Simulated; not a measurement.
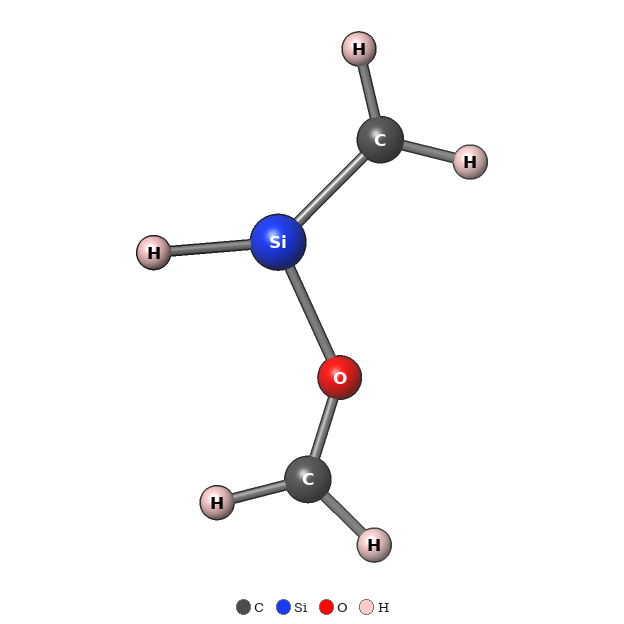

All atoms lie in one plane, which faces the viewer. The species has charge +1 and is a spin singlet. Computed geometry: PBE-D4/def2-SVP optimisation. No frequency run is at hand to confirm it as a minimum.

Which symmetry elements does this geometry have?

Answer. It has 1 mirror plane, so the point group is Cs. The group has 2 operations. The geometry is achiral, and symmetry allows a dipole moment.

Run time: the run behind this (9 atoms in its input) needed 5 s of wall time on 2 threads of AMD EPYC 9R45. The host was shared with other jobs. The program was a development build.
